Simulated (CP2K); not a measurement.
# SiH2SF (SMILES F[SiH]S), step by step

Wanted: a geometry optimisation (GFN1-xTB), then the harmonic vibrations of SiH2SF. 

The results are computed with CP2K 2026.2.

4 further runs of the same task are left out: 4 set aside as unsound or not needed.

## Step 1: The molecule

The species is SiH2SF (5 atoms), meant as a doublet with charge 0. As SMILES, `F[SiH]S`. All atoms were displaced at random from a relaxed shape. The run starts from this shape.

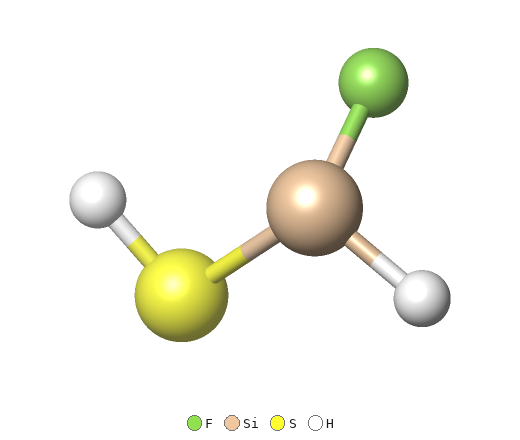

Viewed from a chosen angle; fluorine green, silicon light orange, sulfur yellow, hydrogen white.

## Step 2: A structure relaxation at GFN1-xTB (run 1)

Contents of calc.inp:

```
&GLOBAL
 PROJECT_NAME calc
 RUN_TYPE GEO_OPT
 PRINT_LEVEL LOW
&END
&FORCE_EVAL
 METHOD Quickstep
 &DFT
  MULTIPLICITY 2
  UNRESTRICTED_KOHN_SHAM T
  &QS
   METHOD XTB
   EPS_DEFAULT 1.0E-10
   &XTB
    GFN_TYPE 1
    CHECK_ATOMIC_CHARGES F
   &END
  &END
  &POISSON
   PERIODIC NONE
   POISSON_SOLVER ANALYTIC
  &END
  &SCF
   SCF_GUESS ATOMIC
   EPS_SCF 1.0E-07
   MAX_SCF 150
   &DIAGONALIZATION
    ALGORITHM STANDARD
   &END
   &MIXING
    METHOD BROYDEN_MIXING
    ALPHA 0.2
    NBUFFER 8
   &END
  &END
  &PRINT
   &MOMENTS
    PERIODIC F
    REFERENCE COM
    MAX_MOMENT 1
   &END
   &MULLIKEN OFF
   &END
   &HIRSHFELD OFF
   &END
  &END
 &END
 &SUBSYS
  &CELL
   ABC 18.6 19 18.3
   PERIODIC NONE
  &END
  &COORD
   UNIT bohr
   F     -2.2103087    -0.9765387     2.2173215
   Si    -1.1402116    -0.2917076    -0.6358796
   S      2.6166225     0.8334505    -0.3548660
   H     -1.1671459    -2.7083763    -2.0748078
   H      2.0735738     2.9925778     0.8480883
  &END
  &TOPOLOGY
   &CENTER_COORDINATES
   &END
  &END
 &END
&END
&MOTION
 &GEO_OPT
  OPTIMIZER BFGS
  MAX_ITER 100
  MAX_FORCE 1.0E-04
  RMS_FORCE 6.7E-05
 &END
 &PRINT
  &TRAJECTORY
   &EACH
    GEO_OPT 1
   &END
  &END
  &FORCES ON
   &EACH
    GEO_OPT 1
   &END
  &END
  &RESTART OFF
  &END
  &RESTART_HISTORY OFF
  &END
 &END
&END
```

The run is started by

```bash
$ OMP_NUM_THREADS=1 cp2k.psmp -i calc.inp > calc.out 2>&1
```

Standard output:

```text
CP2K| version string:                                       CP2K version 2026.2
[...]
 GLOBAL| Method name                                                        CP2K
[...]
 GLOBAL| Run type                                                        GEO_OPT
[...]
                             - Atoms:                                          5
[...]
                             - Spherical basis functions:                     26
[...]
 Number of electrons:                                                         10
[...]
     1 NoMix/Diag. 0.20E+00    0.0     0.25514699       -11.7655154833 -1.18E+01
[...]
  *** SCF run converged in    35 steps ***
[...]
 ENERGY| Total FORCE_EVAL ( QS ) energy [hartree]            -11.817400704973936
[...]
 OPT| Step number                                                              0
[...]
 OPT| Total energy [hartree]                                      -11.8174007050
[...]
 OPT| Step number                                                             71
[...]
 OPT| Total energy [hartree]                                      -11.8201976188
[...]
 OPT| Step number                                                             72
[...]
 OPT| Total energy [hartree]                                      -11.8201976101
[...]
 ***                    GEOMETRY OPTIMIZATION COMPLETED                      ***
[...]
    20 Broy./Diag. 0.20E+00    0.0     0.00000006       -11.8201976963  6.00E-08
  *** SCF run converged in    20 steps ***
[...]
 TB_DIPOLE| Moment [Debye]          0.53638749       0.11846113      -0.78015921
 TB_DIPOLE| Derivative [a.u.]       0.00000000       0.00000000       0.00000000
 ENERGY| Total FORCE_EVAL ( QS ) energy [hartree]            -11.820197696325575
[...]
```

Wall time 9.3 s (1 thread of Intel Xeon Platinum 8375C at 2.90GHz (Ice Lake), shared host); peak memory 0.19 GiB.

The path in brief:

```tsv
step	energy from the first frame kept (eV)	largest force (eV/Å)
1	0.0000	0.6623
4	-0.0298	0.1367
7	-0.0321	0.0449
10	-0.0324	0.0209
13	-0.0330	0.0959
16	-0.0339	0.0638
19	-0.0344	0.0737
22	-0.0349	0.0178
25	-0.0315	0.2050
28	-0.0353	0.0497
31	-0.0358	0.0420
34	-0.0361	0.0085
37	-0.0378	0.0263
40	-0.0383	0.0167
43	-0.0389	0.0220
46	-0.0392	0.0306
49	-0.0395	0.0433
52	-0.0399	0.0574
55	-0.0404	0.0773
58	-0.0411	0.1179
61	-0.0417	0.1862
64	-0.0453	0.1245
67	-0.0467	0.0401
70	-0.0468	0.0075
73	-0.0469	0.0042
```

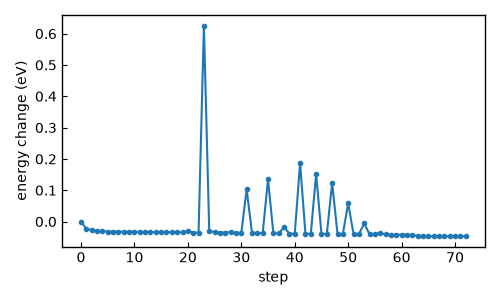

Energy along the run.

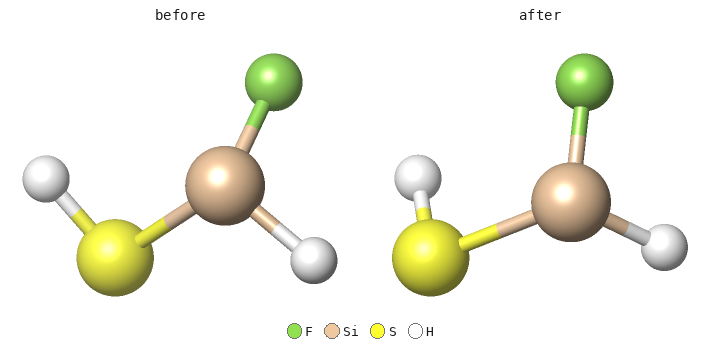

Before and after, at one scale.

After the run. Bond lengths: F1–Si2 1.611 Å, Si2–S3 2.108 Å, Si2–H4 1.471 Å, S3–H5 1.323 Å. Angles: F1–Si2–S3 106.7°, F1–Si2–H4 98.9°, S3–Si2–H4 112.1°, Si2–S3–H5 96.0°.

## Step 3: The harmonic vibrations at GFN1-xTB (run 2)

Contents of cp2k_ase.py:

```python
import numpy as np
from ase import Atoms
from ase.calculators.cp2k import CP2K
from ase.vibrations import Vibrations
from ase.thermochemistry import IdealGasThermo

atoms = Atoms(['F', 'Si', 'S', 'H', 'H'],
              positions=[(7.887353, 9.362707, 9.975565),
                         (8.586670, 9.163628, 8.537962),
                         (10.369479, 10.287502, 8.568872),
                         (8.842815, 7.717136, 8.606961),
                         (10.367462, 10.513352, 9.872023)])
atoms.set_cell([18.5, 18.8, 17.4])
atoms.center()
inp = """
&FORCE_EVAL
 METHOD QS
 &DFT
  MULTIPLICITY 2
  UKS T
  &QS
   METHOD XTB
   EPS_DEFAULT 1.0E-10
   &XTB
    GFN_TYPE 1
    CHECK_ATOMIC_CHARGES F
   &END XTB
  &END QS
  &POISSON
   PERIODIC NONE
   POISSON_SOLVER ANALYTIC
  &END POISSON
  &SCF
   SCF_GUESS ATOMIC
   EPS_SCF 1.0E-08
   MAX_SCF 150
   &DIAGONALIZATION
    ALGORITHM STANDARD
   &END DIAGONALIZATION
   &MIXING
    METHOD BROYDEN_MIXING
    ALPHA 0.2
    NBUFFER 8
   &END MIXING
  &END SCF
  &PRINT
   &MOMENTS
    PERIODIC F
    REFERENCE COM
    MAX_MOMENT 1
   &END MOMENTS
   &MULLIKEN OFF
   &END MULLIKEN
   &HIRSHFELD OFF
   &END HIRSHFELD
  &END PRINT
 &END DFT
 &SUBSYS
 &END SUBSYS
&END FORCE_EVAL
"""
calc = CP2K(command="cp2k.psmp -s", label="gas", inp=inp, basis_set=None, basis_set_file=None, potential_file=None, pseudo_potential=None, xc=None, cutoff=None, max_scf=None, charge=None, uks=False,
            force_eval_method=None, print_level="LOW", poisson_solver=None, stress_tensor=False)
atoms.calc = calc
energy = atoms.get_potential_energy()
print(f"energy {energy:.6f} eV")
vib = Vibrations(atoms, delta=0.005)
vib.run()
vib.summary()
modes = vib.get_energies()[-9:]
thermo = IdealGasThermo(vib_energies=modes, potentialenergy=energy, atoms=atoms, geometry="nonlinear", symmetrynumber=1, spin=0.5, ignore_imag_modes=True)
thermo.get_gibbs_energy(temperature=298.15, pressure=101325.0)
```

The run is started by

```bash
$ OMP_NUM_THREADS=1 python cp2k_ase.py
```

Standard output:

```text
energy -321.643934 eV
---------------------
  #    meV     cm^-1
---------------------
  0    0.8i      6.2i
  1    0.5i      4.0i
  2    0.3i      2.2i
  3    0.0i      0.0i
  4    0.0       0.0
  5    0.0       0.0
  6   16.8     135.8
  7   24.7     199.3
  8   68.4     551.7
  9   70.5     568.3
 10   75.4     608.5
 11   84.5     681.3
 12   94.3     760.6
 13  252.2    2034.2
 14  323.3    2607.7
---------------------
Zero-point energy: 0.505 eV
Enthalpy components at T = 298.15 K:
===============================
Enthalpy components at T = 298.15 K:
===============================
E_pot               -321.644 eV
E_ZPE                  0.505 eV
Cv_trans (0->T)        0.039 eV
Cv_rot (0->T)          0.039 eV
Cv_vib (0->T)          0.053 eV
-------------------------------
U                   -321.008 eV
===============================
(C_v -> C_p)           0.026 eV
-------------------------------
H                   -320.983 eV
===============================

Entropy components at T = 298.15 K and P = 101325.0 Pa:
=================================================
{"":15s}{"S":13s}     {"T*S:13s}
S_trans (1 bar)    0.0016965 eV/K        0.506 eV
S_rot              0.0010615 eV/K        0.316 eV
S_elec             0.0000597 eV/K        0.018 eV
S_vib              0.0003060 eV/K        0.091 eV
S (1 bar -> P)    -0.0000011 eV/K       -0.000 eV
-------------------------------------------------
S                  0.0031226 eV/K        0.931 eV
=================================================

Free energy components at T = 298.15 K and P = 101325.0 Pa:
=======================
    H       -320.983 eV
 -T*S         -0.931 eV
-----------------------
    G       -321.914 eV
=======================
```

gas.out:

```text
CP2K| version string:                                       CP2K version 2026.2
 CP2K| Input file name                                                   gas.inp

[... 25 lines left out ...]
 *** WARNING in qs_kind_types.F:2330 :: Information provided in the input ***
[... 112 lines left out ...]
 TB_DIPOLE| Moment [a.u.]           0.21102929       0.04660597      -0.30693383
[... 68 lines left out ...]
 TB_DIPOLE| Dipole type                                             non-periodic
[... 63 lines left out ...]
  Dispersion energy:                                           -0.00137095236133
[... 68 lines left out ...]
  Electronic energy:                                            0.01716375276527
[... 67 lines left out ...]
  Core Hamiltonian energy:                                    -11.87968488955103
[... 35 lines left out ...]
  Step     Update method      Time    Convergence         Total energy    Change
[... 26 lines left out ...]
    26 Broy./Diag. 0.20E+00    0.0     0.00000010
```

Wall time 6 s (1 thread of Intel Xeon Platinum 8375C at 2.90GHz (Ice Lake), shared host); peak memory 0.19 GiB.

## Step 4: Results

| quantity | value |
| --- | --- |
| run 1, GFN1-xTB: total energy at the end | -11.82020 Eh |
| run 1, GFN1-xTB: dipole moment (from atomic charges alone) | 0.95 D |
| run 1, GFN1-xTB: dispersion energy | -3.60 kJ/mol |
| run 2, GFN1-xTB: lowest harmonic wavenumber | 136 cm⁻¹ |
| run 2, GFN1-xTB: highest harmonic wavenumber | 2608 cm⁻¹ |
| run 2, GFN1-xTB: zero-point energy | 48.7 kJ/mol |
| run 2, GFN1-xTB: ideal-gas entropy at 298.15 K (symmetry number 1 as used) | 72.0 cal/(mol K) |

The dipole (run 1, GFN1-xTB) comes from point charges on the atoms alone, without atomic dipoles, so it is partial. The optimisation (run 1, GFN1-xTB) took 72 steps and changed the energy by -0.076 eV. All 9 modes (run 2, GFN1-xTB) are real, so the shape is a minimum at this level.
